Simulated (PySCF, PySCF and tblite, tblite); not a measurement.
# C4H4FNOS: telling isomers apart by computed NMR, part 2 of 4

PySCF and tblite. Atoms count from 0. Earlier steps stand in the parts before.

## 8. Boltzmann average, isomer B: properties at PBE0/pcSseg-1

The job: settings as JSON, then the geometry in Å.

```
{"job": {"study": "conf", "smiles": "CSc1cc(F)no1", "search": {"seed": 3575, "n_embed": 60, "ff_keep": 14, "window": 2.5, "nmax": 4, "temps": [250, 298.15, 350], "t_ref": 298.15, "order": 0.001}, "level": {"nmr": {"xc": "PBE0", "basis": "pcSseg-1"}}, "kind": "conf"}, "charge": 0, "multiplicity": 1}
C      2.390293     0.073255    -0.101135
S      1.199607    -1.257292     0.234262
C     -0.279454    -0.390352     0.013032
C     -1.585139    -0.801377     0.115854
C     -2.290696     0.383094    -0.184419
F     -3.601708     0.515186    -0.218935
N     -1.499100     1.389326    -0.438921
O     -0.236418     0.911442    -0.316682
H      3.374833    -0.368053     0.012101
H      2.249739     0.436168    -1.114148
H      2.247496     0.874861     0.616303
H     -1.968256    -1.766944     0.360176
```

Standard output:

```text
conformer  sym    E(xTB)   E(DFT)   G(298.15 K)  weight  dipole/D
    1     Cs      0.000    0.000    0.000   0.8324    3.204
    2     Cs      1.625    0.866    0.949   0.1676    5.086

mean shielding (ppm) by class
class atoms           250 K   298.15 K      350 K
  0 C  0            169.323    169.214    169.115
  1 S  1            491.321     491.13    490.955
  2 C  2              8.854      8.677      8.514
  3 C  3             92.692     92.711     92.729
  4 C  4              2.826      2.858      2.887
  5 F  5            312.129    312.184    312.234
  6 N  6           -111.788   -111.806   -111.822
  7 O  7             -8.827       -8.9     -8.968
  8 H  8,9,10        29.045     29.053     29.061
  9 H  11            25.867     25.879      25.89
```

The search (ETKDG and KDG, MMFF94s, GFN2-xTB) embedded 60 structures, kept 3 distinct ones after the force field and 2 after xTB; 2 were carried on (window 2.5 kcal/mol at the search's own energies). Energies: PBE0/pcSseg-1 with D3(BJ).

Conformer by conformer (298 K):

```
no.  group  mirror pair  ΔE xTB  ΔE DFT    ΔG  weight (%)  μ (D)  C0–S1–C2–O7 (°)     A, B, C (GHz)
  1     Cs           no    0.00    0.00  0.00        83.2   3.20                0  5.67, 0.99, 0.85
  2     Cs           no    1.62    0.87  0.95        16.8   5.09             -179  4.55, 1.04, 0.85
```

Energies in kcal/mol. ΔG holds xTB vibrations and rotation, symmetry numbers and mirror pairs.

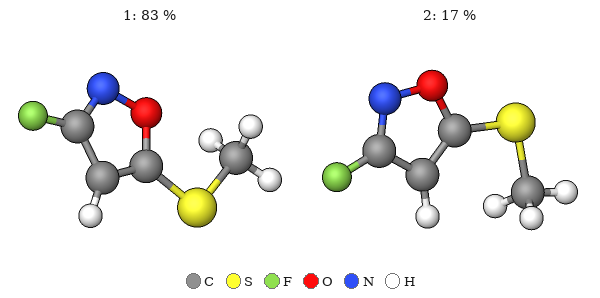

Conformers, most populated first.

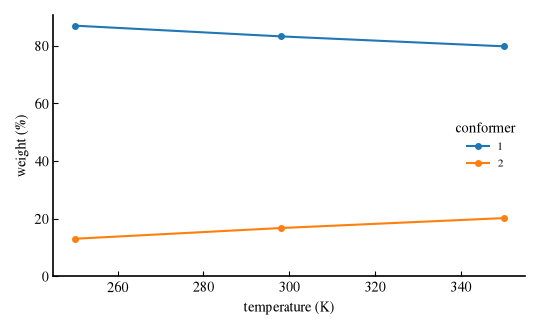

Weights against temperature.

How the weights hang on the way they are made:

```
                                  scheme    1   2  mean μ (D)
                         DFT free energy   83  17        3.52
            DFT energy, symmetry counted   81  19        3.56
                        DFT energy alone   81  19        3.56
            xTB energy, symmetry counted   94   6        3.32
                         xTB free energy   95   5        3.30
                   lowest conformer only  100   0        3.20
                           equal weights   50  50        4.14
conformers found from three starts alone  100   0        3.20
```

Shifts against references run at the same level (1H TMS 31.72, 15N NH3 267.7, 19F CFCl3 170.9, 33S CS2 504, 13C TMS 186.9, 17O H2O 336.1 ppm of shielding), by class of atoms, at 298 K:

```
      atoms                              environment   no. 1   no. 2  average
         C4         aromatic carbon bearing fluorine   184.2   183.4    184.1
         C2           aromatic carbon bearing sulfur   177.5   182.2    178.2
         C3                              aromatic CH    94.3    93.8     94.2
         C0                methyl carbon bonded to S    17.2    20.1     17.7
        H11               hydrogen on an aromatic CH    5.89    5.57     5.84
H8, H9, H10  hydrogen on a methyl carbon bonded to S    2.70    2.48     2.66
         S1                           sulfide sulfur      12      17       13
         F5                            aryl fluorine  -141.0  -142.5   -141.2
         N6       pyridine-type nitrogen of an azole   379.5   379.9    379.5
         O7                     aromatic ring oxygen   344.6   346.6    345.0
```

Effective distances for nuclear Overhauser effects, ⟨r⁻⁶⟩^(−1/6) over all pairs of two classes (Å): H8···H11 3.66.

## 9. GFN2-xTB relaxation, isomer C, conformer 1

The job: settings as JSON, then the geometry in Å.

```
{"job": {"xc": "GFN2-xTB", "basis": "xTB", "kind": "relax"}, "charge": 0, "multiplicity": 1}
C      1.859900    -0.671100    -0.892800
S      1.175000     0.965000    -0.514500
C     -0.362700     0.596600     0.201800
C     -1.270800     1.536900     0.649700
O     -2.375300     0.901600     1.148900
N     -2.224000    -0.471100     1.003000
C     -1.018200    -0.622000     0.437900
F     -0.506300    -1.826500     0.155000
H      1.968000    -1.271100     0.016600
H      2.835200    -0.549300    -1.340300
H      1.207700    -1.194400    -1.607800
H     -1.287200     2.604700     0.716300
```

Standard output:

```text
step      E/eV     max force
  0    -694.07887    2.258
  1    -694.19238    0.801
  2    -694.20783    0.392
  3    -694.21707    0.313
  4    -694.22395    0.184
  5    -694.22577    0.129
  6    -694.22693    0.088
  7    -694.22805    0.112
  8    -694.22884    0.077
  9    -694.22929    0.058
 10    -694.22957    0.058
 11    -694.22982    0.052
 12    -694.23006    0.051
 13    -694.23032    0.059
 14    -694.23056    0.046
 15    -694.23072    0.031
 16    -694.23072    0.031
 17    -694.23077    0.024
 18    -694.23081    0.014
 19    -694.23083    0.011
 20    -694.23083    0.006
 21    -694.23083    0.006
 22    -694.23084    0.004
 23    -694.23084    0.004
```

The energy fell by 0.152 eV, and the atoms moved 0.04 Å (root mean square).

GFN2-xTB relaxation, isomer C, conformer 2:

The job: settings as JSON, then the geometry in Å.

```
{"job": {"xc": "GFN2-xTB", "basis": "xTB", "kind": "relax"}, "charge": 0, "multiplicity": 1}
C     -2.156300    -0.227100     0.093000
S     -1.037900     1.169400     0.290200
C      0.537800     0.431700     0.054900
C      0.864300    -0.855300    -0.240300
O      2.214700    -0.974700    -0.334400
N      2.793000     0.269400    -0.132000
C      1.772900     1.095400     0.099200
F      1.935900     2.403900     0.360100
H     -3.186500     0.122900     0.232400
H     -1.969100    -1.001700     0.842000
H     -2.081500    -0.650500    -0.911900
H      0.314000    -1.784200    -0.379300
```

Standard output:

```text
step      E/eV     max force
  0    -694.08909    1.819
  1    -694.18424    0.933
  2    -694.20308    0.539
  3    -694.21287    0.321
  4    -694.21802    0.173
  5    -694.21947    0.086
  6    -694.22015    0.073
  7    -694.22063    0.069
  8    -694.22094    0.059
  9    -694.22116    0.037
 10    -694.22116    0.037
 11    -694.22124    0.032
 12    -694.22138    0.029
 13    -694.22143    0.035
 14    -694.22161    0.038
 15    -694.22179    0.047
 16    -694.22196    0.045
 17    -694.22219    0.043
 18    -694.22250    0.056
 19    -694.22278    0.048
 20    -694.22292    0.035
 21    -694.22297    0.022
 22    -694.22300    0.015
 23    -694.22304    0.019
 24    -694.22308    0.021
 25    -694.22311    0.017
 26    -694.22314    0.011
 27    -694.22315    0.010
 28    -694.22317    0.011
 29    -694.22318    0.012
 30    -694.22320    0.008
 31    -694.22321    0.009
 32    -694.22321    0.007
 33    -694.22321    0.004
```

The energy fell by 0.134 eV, and the atoms moved 0.04 Å (root mean square).

## 10. Shieldings, isomer C, conformer 1: PBE0/pcSseg-1

The job: settings as JSON, then the geometry in Å.

```
{"job": {"xc": "PBE0", "basis": "pcSseg-1", "kind": "nmr", "pop": false}, "charge": 0, "multiplicity": 1}
C      1.848106    -0.676125    -0.890772
S      1.198459     0.980411    -0.516407
C     -0.354144     0.604284     0.189023
C     -1.271667     1.510467     0.656708
O     -2.349809     0.873681     1.129206
N     -2.185019    -0.450515     0.992817
C     -1.018706    -0.631233     0.442252
F     -0.574535    -1.847509     0.180871
H      1.948944    -1.251451     0.024042
H      2.824188    -0.512331    -1.336406
H      1.196637    -1.180139    -1.597610
H     -1.261255     2.579776     0.700250
```

Standard output:

```text
coarse grid: 11688 points
cycle   1  E = -782.0333887214  dE =  1.549e+00  |g| = 5.518e-01  |ddm| = 3.519e+00
cycle   2  E = -781.9773081147  dE =  5.608e-02  |g| = 7.929e-01  |ddm| = 9.210e-01
cycle   3  E = -782.0851413213  dE = -1.078e-01  |g| = 1.477e-01  |ddm| = 6.100e-01
cycle   4  E = -782.0886158577  dE = -3.475e-03  |g| = 7.351e-02  |ddm| = 1.559e-01
cycle   5  E = -782.0897209114  dE = -1.105e-03  |g| = 9.113e-03  |ddm| = 6.518e-02
cycle   6  E = -782.0897314693  dE = -1.056e-05  |g| = 4.488e-03  |ddm| = 1.112e-02
cycle   7  E = -782.0897357171  dE = -4.248e-06  |g| = 6.511e-04  |ddm| = 4.040e-03
final grid: 111872 points
cycle   8  E = -782.1546841222  dE = -2.079e-05  |g| = 1.245e-02  |ddm| = 2.994e-02
cycle   9  E = -782.1546375421  dE =  4.658e-05  |g| = 2.032e-02  |ddm| = 2.203e-02
cycle  10  E = -782.1547126214  dE = -7.508e-05  |g| = 2.543e-03  |ddm| = 1.418e-02
cycle  11  E = -782.1547140910  dE = -1.470e-06  |g| = 2.972e-04  |ddm| = 2.303e-03
cycle  12  E = -782.1547141039  dE = -1.282e-08  |g| = 1.754e-04  |ddm| = 3.694e-04
cycle  13  E = -782.1547141096  dE = -5.767e-09  |g| = 4.808e-05  |ddm| = 1.808e-04
cycle  14  E = -782.1547141101  dE = -4.711e-10  |g| = 2.088e-05  |ddm| = 5.552e-05
converged SCF energy = -782.1547141101

GIAO shielding tensors (ppm)
atom      isotropic    diamagn.    paramagn.     s11        s22        s33       span
  0 C      168.366     250.430     -82.064    156.385    165.339    183.375     26.990
  1 S      553.973    1055.129    -501.156    420.840    474.227    766.853    346.014
  2 C       73.483     263.510    -190.028      4.608     72.623    143.217    138.610
  3 C       26.469     250.933    -224.464    -50.179     29.483    100.104    150.283
  4 O      -15.398     394.903    -410.301   -157.089    -91.246    202.141    359.230
  5 N     -114.910     321.105    -436.015   -332.626    -95.456     83.351    415.978
  6 C        6.333     244.470    -238.137    -81.814     45.178     55.635    137.449
  7 F      320.631     473.487    -152.856    232.479    311.174    418.239    185.760
  8 H       28.761      30.088      -1.326     24.178     26.829     35.277     11.099
  9 H       29.673      28.140       1.534     24.584     26.663     37.773     13.189
 10 H       28.759      30.082      -1.323     24.173     26.827     35.276     11.104
 11 H       23.636      29.925      -6.289     21.148     23.174     26.586      5.439
```

Run time: 13 s. Hardware: 1 thread of Intel Xeon 6975P-C, shared host.

This run: HOMO -6.63 eV, LUMO -0.73 eV; dipole 2.80 D.

## 11. Shieldings, isomer C, conformer 2: PBE0/pcSseg-1

The job: settings as JSON, then the geometry in Å.

```
{"job": {"xc": "PBE0", "basis": "pcSseg-1", "kind": "nmr", "pop": false}, "charge": 0, "multiplicity": 1}
C     -2.145156    -0.251325     0.086982
S     -1.058575     1.187079     0.301434
C      0.494311     0.439413     0.052318
C      0.849422    -0.851936    -0.229334
O      2.185448    -0.945466    -0.332571
N      2.742496     0.259852    -0.126032
C      1.765915     1.088145     0.101930
F      1.976542     2.364175     0.344794
H     -3.157451     0.114113     0.226535
H     -1.913112    -1.000418     0.837686
H     -2.028812    -0.651607    -0.915393
H      0.290172    -1.752712    -0.374377
```

Standard output:

```text
coarse grid: 11688 points
cycle   1  E = -782.0344767168  dE =  1.552e+00  |g| = 5.520e-01  |ddm| = 3.523e+00
cycle   2  E = -781.9804334476  dE =  5.404e-02  |g| = 7.901e-01  |ddm| = 9.254e-01
cycle   3  E = -782.0863860580  dE = -1.060e-01  |g| = 1.474e-01  |ddm| = 6.006e-01
cycle   4  E = -782.0898519698  dE = -3.466e-03  |g| = 7.556e-02  |ddm| = 1.673e-01
cycle   5  E = -782.0910350849  dE = -1.183e-03  |g| = 8.667e-03  |ddm| = 6.713e-02
cycle   6  E = -782.0910449157  dE = -9.831e-06  |g| = 4.189e-03  |ddm| = 9.658e-03
cycle   7  E = -782.0910486764  dE = -3.761e-06  |g| = 7.492e-04  |ddm| = 4.174e-03
final grid: 111872 points
cycle   8  E = -782.1564594838  dE = -2.110e-05  |g| = 1.241e-02  |ddm| = 2.838e-02
cycle   9  E = -782.1564151574  dE =  4.433e-05  |g| = 1.999e-02  |ddm| = 2.231e-02
cycle  10  E = -782.1564883463  dE = -7.319e-05  |g| = 2.267e-03  |ddm| = 1.399e-02
cycle  11  E = -782.1564894474  dE = -1.101e-06  |g| = 3.908e-04  |ddm| = 2.156e-03
cycle  12  E = -782.1564894791  dE = -3.169e-08  |g| = 1.606e-04  |ddm| = 5.604e-04
cycle  13  E = -782.1564894841  dE = -4.977e-09  |g| = 4.519e-05  |ddm| = 1.636e-04
cycle  14  E = -782.1564894845  dE = -4.309e-10  |g| = 2.118e-05  |ddm| = 6.643e-05
converged SCF energy = -782.1564894845

GIAO shielding tensors (ppm)
atom      isotropic    diamagn.    paramagn.     s11        s22        s33       span
  0 C      167.170     251.711     -84.541    155.007    160.671    185.832     30.825
  1 S      552.654    1055.173    -502.518    410.710    504.552    742.702    331.992
  2 C       69.279     263.470    -194.191      5.560     63.328    138.950    133.390
  3 C       28.769     253.429    -224.659    -46.665     29.068    103.906    150.571
  4 O      -13.606     396.945    -410.551   -155.784    -81.540    196.506    352.290
  5 N     -114.858     319.780    -434.638   -330.070    -95.906     81.403    411.473
  6 C        8.027     247.016    -238.989    -79.861     43.617     60.325    140.186
  7 F      316.996     469.271    -152.275    220.253    311.202    419.532    199.279
  8 H       29.283      28.357       0.926     24.049     26.368     37.431     13.382
  9 H       29.342      30.733      -1.391     24.710     26.868     36.448     11.738
 10 H       29.338      30.725      -1.388     24.701     26.862     36.449     11.748
 11 H       23.960      32.258      -8.298     20.879     22.803     28.198      7.318
```

Run time: 13 s. Hardware: 1 thread of Intel Xeon 6975P-C, shared host.

Key values: HOMO -6.76 eV, LUMO -0.68 eV; dipole 4.54 D.

## 12. The ensemble, isomer C: properties at PBE0/pcSseg-1

The job: settings as JSON, then the geometry in Å.

```
{"job": {"study": "conf", "smiles": "CSc1conc1F", "search": {"seed": 3575, "n_embed": 60, "ff_keep": 14, "window": 2.5, "nmax": 4, "temps": [250, 298.15, 350], "t_ref": 298.15, "order": 0.001}, "level": {"nmr": {"xc": "PBE0", "basis": "pcSseg-1"}}, "kind": "conf"}, "charge": 0, "multiplicity": 1}
C     -2.145156    -0.251325     0.086982
S     -1.058575     1.187079     0.301434
C      0.494311     0.439413     0.052318
C      0.849422    -0.851936    -0.229334
O      2.185448    -0.945466    -0.332571
N      2.742496     0.259852    -0.126032
C      1.765915     1.088145     0.101930
F      1.976542     2.364175     0.344794
H     -3.157451     0.114113     0.226535
H     -1.913112    -1.000418     0.837686
H     -2.028812    -0.651607    -0.915393
H      0.290172    -1.752712    -0.374377
```

Standard output:

```text
conformer  sym    E(xTB)   E(DFT)   G(298.15 K)  weight  dipole/D
    1     Cs      0.000    1.096    1.072   0.1407    2.797
    2     Cs      0.176    0.000    0.000   0.8593    4.545

mean shielding (ppm) by class
class atoms           250 K   298.15 K      350 K
  0 C  0            167.293    167.338    167.382
  1 S  1             552.79     552.84    552.889
  2 C  2              69.71     69.871     70.026
  3 C  3             28.534     28.446     28.361
  4 O  4            -13.789    -13.858    -13.924
  5 N  5           -114.863   -114.865   -114.867
  6 C  6              7.854      7.789      7.726
  7 F  7            317.368    317.507    317.641
  8 H  8,9,10        29.294     29.285     29.275
  9 H  11            23.927     23.914     23.902
```

The search (ETKDG and KDG, MMFF94s, GFN2-xTB) embedded 60 structures, kept 2 distinct ones after the force field and 2 after xTB; 2 were carried on (window 2.5 kcal/mol at the search's own energies). Energies: PBE0/pcSseg-1 with D3(BJ).

Conformer by conformer (298 K):

```
no.  group  mirror pair  ΔE xTB  ΔE DFT    ΔG  weight (%)  μ (D)  C0–S1–C2–C3 (°)     A, B, C (GHz)
  1     Cs           no    0.00    1.10  1.07        14.1   2.80              180  3.10, 1.47, 1.00
  2     Cs           no    0.18    0.00  0.00        85.9   4.54                0  3.07, 1.38, 0.96
```

Energies in kcal/mol. ΔG holds xTB vibrations and rotation, symmetry numbers and mirror pairs.

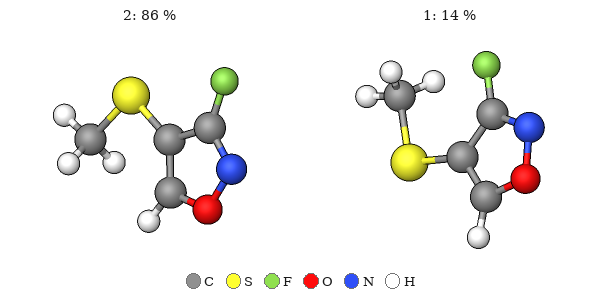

Conformers, most populated first.

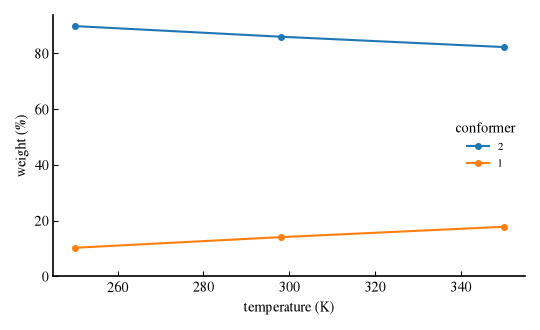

Weights against temperature.

How the weights hang on the way they are made:

```
                                  scheme    2    1  mean μ (D)
                         DFT free energy   86   14        4.30
            DFT energy, symmetry counted   86   14        4.31
                        DFT energy alone   86   14        4.31
            xTB energy, symmetry counted   43   57        3.54
                         xTB free energy   42   58        3.52
                   lowest conformer only  100    0        4.54
                           equal weights   50   50        3.67
conformers found from three starts alone    0  100        2.80
```

Shifts against references run at the same level (1H TMS 31.72, 19F CFCl3 170.9, 15N NH3 267.7, 33S CS2 504, 13C TMS 186.9, 17O H2O 336.1 ppm of shielding), by class of atoms, at 298 K:

```
      atoms                                         environment   no. 2   no. 1  average
         C6                    aromatic carbon bearing fluorine   178.9   180.6    179.1
         C3                 aromatic CH next to the ring oxygen   158.2   160.5    158.5
         C2                      aromatic carbon bearing sulfur   117.6   113.4    117.1
         C0                           methyl carbon bonded to S    19.8    18.6     19.6
        H11  hydrogen on an aromatic CH next to the ring oxygen    7.76    8.08     7.80
H8, H9, H10             hydrogen on a methyl carbon bonded to S    2.40    2.65     2.43
         S1                                      sulfide sulfur     -49     -50      -49
         O4                                aromatic ring oxygen   349.7   351.5    349.9
         N5                  pyridine-type nitrogen of an azole   382.6   382.6    382.6
         F7                                       aryl fluorine  -146.0  -149.7   -146.6
```

Effective distances for nuclear Overhauser effects, ⟨r⁻⁶⟩^(−1/6) over all pairs of two classes (Å): H8···H11 2.86.

## 13. GFN2-xTB relaxation, isomer D, conformer 1

The job: settings as JSON, then the geometry in Å.

```
{"job": {"xc": "GFN2-xTB", "basis": "xTB", "kind": "relax"}, "charge": 0, "multiplicity": 1}
C     -2.415300    -0.059700     0.003000
S     -1.203900     1.152400    -0.561100
C      0.294900     0.244000    -0.375500
N      0.340000    -1.005800     0.058800
O      1.689800    -1.354900     0.060100
C      2.413200    -0.297400    -0.401800
C      1.566300     0.732000    -0.684200
F      1.908800     1.939100    -1.142000
H     -2.406200    -0.949300    -0.631400
H     -2.246200    -0.347200     1.047200
H     -3.422000     0.390700    -0.058300
H      3.481800    -0.444800    -0.453300
```

Standard output:

```text
step      E/eV     max force
  0    -694.15546    2.036
  1    -694.24550    0.757
  2    -694.25520    0.285
  3    -694.25908    0.164
  4    -694.26189    0.124
  5    -694.26304    0.104
  6    -694.26420    0.086
  7    -694.26482    0.083
  8    -694.26550    0.081
  9    -694.26617    0.076
 10    -694.26684    0.071
 11    -694.26731    0.070
 12    -694.26769    0.065
 13    -694.26821    0.072
 14    -694.26912    0.106
 15    -694.27045    0.117
 16    -694.27173    0.094
 17    -694.27256    0.065
 18    -694.27301    0.059
 19    -694.27325    0.045
 20    -694.27338    0.026
 21    -694.27338    0.026
 22    -694.27342    0.025
 23    -694.27348    0.023
 24    -694.27351    0.024
 25    -694.27355    0.017
 26    -694.27358    0.016
 27    -694.27361    0.014
 28    -694.27362    0.012
 29    -694.27364    0.009
 30    -694.27364    0.008
 31    -694.27365    0.005
 32    -694.27365    0.006
 33    -694.27365    0.005
 34    -694.27366    0.004
```

Relaxing gained 0.118 eV and moved the atoms by 0.06 Å on average (rms).

[end of part 2 of 4]
